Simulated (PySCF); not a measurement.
# C6H7N3: runs on many settings, part 2 of 2

PySCF 2.14.0. Atoms count from 0.

## 6. J couplings: wB97X/IGLO-II

What the job is given:

```
{"job": {"kind": "j", "xc": "wB97X", "basis": "IGLO-II"}, "charge": 0, "multiplicity": 1}
C     -2.786221     0.002664    -0.012132
C     -1.542176    -0.448252     0.102431
C     -0.379467     0.416394    -0.048578
N     -0.608801     1.707594    -0.315439
N      0.350098     2.545892    -0.464795
N      1.591702     2.199487    -0.368649
C      1.906564     0.939801    -0.106594
C      0.944064    -0.047930     0.073315
C      1.308268    -1.463437     0.367681
H     -2.971365     1.041717    -0.224471
H     -3.637344    -0.646300     0.101963
H     -1.342975    -1.488771     0.314952
H      2.965339     0.723779    -0.040797
H      0.883772    -1.775151     1.321341
H      0.921629    -2.124671    -0.406997
H      2.389316    -1.573871     0.413453
```

Level: wB97X/IGLO-II indirect spin-spin coupling, non-relativistic, gas phase.

Log:

```text
coarse grid: 14048 points
cycle   1  E = -396.9660356820  dE =  2.070e+00  |g| = 4.892e-01  |ddm| = 3.550e+00
cycle   2  E = -397.0016776420  dE = -3.564e-02  |g| = 3.217e-01  |ddm| = 7.543e-01
cycle   3  E = -397.0206439799  dE = -1.897e-02  |g| = 1.002e-01  |ddm| = 3.013e-01
cycle   4  E = -397.0228750527  dE = -2.231e-03  |g| = 3.090e-02  |ddm| = 9.122e-02
cycle   5  E = -397.0231014512  dE = -2.264e-04  |g| = 9.760e-03  |ddm| = 3.888e-02
cycle   6  E = -397.0231256747  dE = -2.422e-05  |g| = 3.154e-03  |ddm| = 1.118e-02
cycle   7  E = -397.0231284455  dE = -2.771e-06  |g| = 1.151e-03  |ddm| = 4.273e-03
final grid: 137832 points
cycle   8  E = -396.9982932216  dE = -2.686e-04  |g| = 5.675e-03  |ddm| = 2.910e-02
cycle   9  E = -396.9982956457  dE = -2.424e-06  |g| = 3.756e-03  |ddm| = 6.080e-03
cycle  10  E = -396.9982981804  dE = -2.535e-06  |g| = 1.328e-03  |ddm| = 3.311e-03
cycle  11  E = -396.9982985601  dE = -3.797e-07  |g| = 3.899e-04  |ddm| = 1.258e-03
cycle  12  E = -396.9982985965  dE = -3.638e-08  |g| = 7.241e-05  |ddm| = 3.017e-04
cycle  13  E = -396.9982985987  dE = -2.281e-09  |g| = 3.539e-05  |ddm| = 1.188e-04
cycle  14  E = -396.9982985993  dE = -5.862e-10  |g| = 1.301e-05  |ddm| = 6.011e-05
converged SCF energy = -396.9982985993

Indirect spin-spin couplings (Hz)
  i      j    bonds     total        FC       PSO       DSO        SD
  0 C    9 H    1    146.530   146.312    -0.442     0.660         -
  0 C   10 H    1    141.456   141.170    -0.301     0.587         -
  0 C   11 H    2     -2.169    -0.372    -1.298    -0.498         -
  0 C   12 H    5      0.424     0.478     0.239    -0.293         -
  0 C   13 H    5      0.850     0.839     0.146    -0.135         -
  0 C   14 H    5      0.850     0.839     0.147    -0.136         -
  1 C    9 H    2     -4.959    -3.048    -1.499    -0.412         -
  1 C   10 H    2     -0.331     1.459    -1.315    -0.475         -
  1 C   11 H    1    137.735   136.769    -0.026     0.992         -
  1 C   12 H    4      1.119     1.151     0.284    -0.316         -
  1 C   13 H    4     -0.779    -0.793    -0.197     0.211         -
  1 C   14 H    4     -0.803    -0.816    -0.197     0.210         -
  1 C   15 H    4      0.670     0.691     0.245    -0.266         -
  2 C    9 H    3      7.393     7.592    -0.315     0.117         -
  2 C   10 H    3     10.964    10.974     0.377    -0.388         -
  2 C   11 H    2      3.863     4.330    -0.457    -0.010         -
  2 C   12 H    3      4.138     4.071     0.500    -0.433         -
  2 C   13 H    3      3.154     3.324    -0.262     0.092         -
  2 C   14 H    3      3.152     3.321    -0.261     0.091         -
  2 C   15 H    3      6.878     6.946     0.274    -0.342         -
  3 N    9 H    4      0.616     0.564     0.287    -0.235         -
  3 N   10 H    4     -0.154    -0.089    -0.166     0.101         -
  3 N   11 H    3     -3.134    -3.327     0.025     0.168         -
  3 N   12 H    4      0.398     0.549    -0.358     0.207         -
  3 N   13 H    4      0.807     0.803    -0.094     0.097         -
  3 N   14 H    4      0.809     0.805    -0.094     0.097         -
  4 N   10 H    5     -0.273    -0.331    -0.064     0.122         -
  4 N   11 H    4      0.300     0.279    -0.140     0.161         -
  4 N   12 H    3     -3.162    -3.286    -0.131     0.255         -
  4 N   13 H    5     -0.991    -1.012    -0.096     0.116         -
  4 N   14 H    5     -0.994    -1.014    -0.096     0.116         -
  5 N    9 H    6      0.460     0.359     0.011     0.090         -
  5 N   10 H    6      0.413     0.348    -0.051     0.115         -
  5 N   11 H    5     -0.241    -0.263    -0.106     0.128         -
  5 N   12 H    2    -11.107   -12.497     1.300     0.090         -
  5 N   13 H    4      0.811     0.787    -0.098     0.121         -
  5 N   14 H    4      0.813     0.789    -0.098     0.121         -
  6 C    9 H    5      0.686     0.737     0.168    -0.218         -
  6 C   10 H    5      0.933     0.984     0.212    -0.263         -
  6 C   11 H    4     -0.331    -0.312     0.216    -0.235         -
  6 C   12 H    1    164.088   163.987    -0.978     1.079         -
  6 C   13 H    3      4.726     4.826     0.147    -0.246         -
  6 C   14 H    3      4.725     4.825     0.146    -0.246         -
  6 C   15 H    3      6.729     7.017    -0.508     0.220         -
  7 C    9 H    4     -0.983    -1.065     0.318    -0.236         -
  7 C   10 H    4     -0.360    -0.450     0.354    -0.264         -
  7 C   11 H    3      2.537     2.765    -0.408     0.180         -
  7 C   12 H    2      4.663     5.797    -0.916    -0.218         -
  7 C   13 H    2     -7.518    -7.460    -0.076     0.018         -
  7 C   14 H    2     -7.469    -7.411    -0.075     0.018         -
  7 C   15 H    2     -4.891    -4.572    -0.303    -0.016         -
  8 C    9 H    5      0.344     0.359     0.220    -0.234         -
  8 C   10 H    5      0.237     0.249     0.149    -0.161         -
  8 C   11 H    4      0.478     0.381    -0.255     0.352         -
  8 C   12 H    3      3.813     3.883    -0.099     0.029         -
  8 C   13 H    1    111.086   109.476     0.878     0.731         -
  8 C   14 H    1    110.926   109.316     0.879     0.731         -
  8 C   15 H    1    112.683   111.148     0.818     0.717         -
  9 H   10 H    2     -2.743    -2.699     3.445    -3.489         -
  9 H   11 H    3     13.786    14.423     2.497    -3.133         -
  9 H   12 H    6     -0.331    -0.215     0.964    -1.080         -
  9 H   13 H    6     -0.577    -0.488     0.720    -0.810         -
  9 H   14 H    6     -0.583    -0.493     0.722    -0.812         -
 10 H   11 H    3     10.095    10.560     0.107    -0.572         -
 10 H   12 H    6     -0.244    -0.135     0.916    -1.025         -
 10 H   13 H    6     -0.602    -0.554     0.322    -0.370         -
 10 H   14 H    6     -0.605    -0.556     0.324    -0.372         -
 11 H   13 H    5      0.624     0.423    -1.828     2.028         -
 11 H   14 H    5      0.600     0.400    -1.828     2.028         -
 11 H   15 H    5      0.279     0.277     0.942    -0.940         -
 12 H   13 H    4     -1.433    -1.320     0.886    -0.998         -
 12 H   14 H    4     -1.443    -1.331     0.884    -0.996         -
 13 H   14 H    2    -16.193   -16.189     2.359    -2.363         -
 13 H   15 H    2    -12.689   -12.639     2.422    -2.472         -
 14 H   15 H    2    -12.707   -12.657     2.420    -2.470         -
```

Wall time 85 s (1 thread of Intel Xeon Platinum 8488C, shared host); peak memory 1.1 GiB.

Couplings of 1 Hz or more, nine at most for each number of bonds, with means over like pairs (isotopes 13C, 1H, 15N):

| pair | bonds | J (Hz) | Fermi contact (Hz) | dihedral (°) |
| --- | --- | --- | --- | --- |
| C6–H12 | 1 | 164.1 | 164.0 | – |
| C0–H9 | 1 | 146.5 | 146.3 | – |
| C0–H10 | 1 | 141.5 | 141.2 | – |
| C1–H11 | 1 | 137.7 | 136.8 | – |
| C8–H13 | 1 | 111.6 | 110.0 | – |
| H13–H14 | 2 | -13.9 | -13.8 | – |
| N5–H12 | 2 | -11.1 | -12.5 | – |
| C7–H13 | 2 | -6.6 | -6.5 | – |
| C1–H9 | 2 | -5.0 | -3.0 | – |
| C7–H12 | 2 | 4.7 | 5.8 | – |
| C2–H11 | 2 | 3.9 | 4.3 | – |
| H9–H10 | 2 | -2.7 | -2.7 | – |
| C0–H11 | 2 | -2.2 | -0.4 | – |
| H9–H11 | 3 | 13.8 | 14.4 | -180 |
| C2–H10 | 3 | 11.0 | 11.0 | -180 |
| H10–H11 | 3 | 10.1 | 10.6 | 0 |
| C2–H9 | 3 | 7.4 | 7.6 | 0 |
| C6–H13 | 3 | 5.4 | 5.6 | – |
| C2–H13 | 3 | 4.4 | 4.5 | – |
| C2–H12 | 3 | 4.1 | 4.1 | -180 |
| C8–H12 | 3 | 3.8 | 3.9 | 0 |
| N4–H12 | 3 | -3.2 | -3.3 | 180 |
| C1–H12 | 4 | 1.1 | 1.2 | – |

The spin-dipole term was not solved, so all couplings lack that part.

The response was solved for the nuclei of H alone, so couplings that need other nuclei can be missing.

Quadrupole couplings from the field gradients of the same density:

| atom | isotope | eQq/h (MHz) | η |
| --- | --- | --- | --- |
| N4 | 14N | -6.623 | 0.08 |
| N5 | 14N | -6.023 | 0.16 |
| N3 | 14N | -5.930 | 0.14 |

Joined with the shifts from before (CAM-B3LYP/pcSseg-1, unscaled), the couplings predict the line list below for 400 MHz.

1H NMR δ 8.96 (q, J = 1.0 Hz, 1H), 8.36 (dd, J = 13.8, 2.7 Hz, 1H), 7.03 (dd, J = 13.8, 10.1 Hz, 1H), 6.39 (dd, J = 10.1, 2.7 Hz, 1H), 2.35 (d, J = 1.0 Hz, 3H).

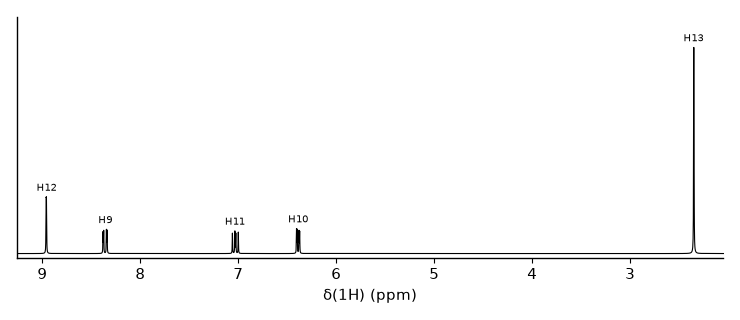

Simulated proton spectrum at 400 MHz, by exact diagonalisation of each spin system; lines 1.2 Hz wide, exchangeable protons uncoupled.

## 7. Side by side: NMR shifts

Shifts (ppm) of some atoms, chosen among heavy atoms and hydrogens apart, with basis size and wall time:

| run | C6 | C0 | H11 | H10 | N4 | N5 | N3 | functions | time |
| --- | --- | --- | --- | --- | --- | --- | --- | --- | --- |
| CAM-B3LYP/pcSseg-1 | 159.8 | 139.4 | 7.03 | 6.39 | 538.6 | 445.6 | 431.9 | 188 | 58 s |
| X3LYP/def2-SVPD | 144.7 | 124.6 | 7.25 | 6.20 | 489.6 | 405.6 | 394.4 | 236 | 67 s |
| B97-2/pcSseg-1 | 152.4 | 133.5 | 7.07 | 6.33 | 507.0 | 422.0 | 408.2 | 188 | 42 s |

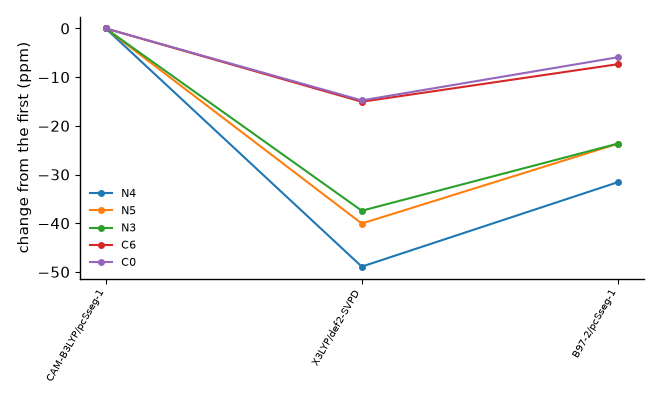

How five of the tabulated atoms move from run to run.

## 8. Outcome

This closing draws on all 2 parts.

| quantity | value |
| --- | --- |
| 13C shifts against TMS (CAM-B3LYP/pcSseg-1) | 161.0, 159.8, 139.4, 136.8, 133.0, 16.4 ppm |
| 1H shifts against TMS (CAM-B3LYP/pcSseg-1, means over atoms taken as alike) | 8.96, 8.36, 7.03, 6.39, 2.35 ppm |
| 15N shifts against NH3 (CAM-B3LYP/pcSseg-1) | 538.6, 445.6, 431.9 ppm |
| largest coupling of the table (wB97X/IGLO-II) | 1J(C,H) C6–H12, 164.1 Hz |
| range of the shift of N4 | 489.6 to 538.6 ppm |
| property runs in this session | 5, of which 1 failed and 0 gave unsound results |

In words: Single values in the summary come from the first run of each kind that ended normally (wB97X/IGLO-II; CAM-B3LYP/pcSseg-1), which need not be the best level. At CAM-B3LYP/pcSseg-1: Shielding is most anisotropic at N4 (span 959 ppm, paramagnetic term -582 ppm). NICS(1)zz of -25 ppm above the planar ring from C2 marks a diatropic (aromatic) ring current. Of the pairs tabulated at wB97X/IGLO-II, C6–H12 couples most strongly (164.1 Hz; Fermi contact 164.0 Hz). Couplings across rotatable bonds belong to this one conformer; where others are populated, the observed values are averages. Across the 3 runs the shift of N4 moves most, between 489.6 (X3LYP/def2-SVPD) and 538.6 ppm (CAM-B3LYP/pcSseg-1).
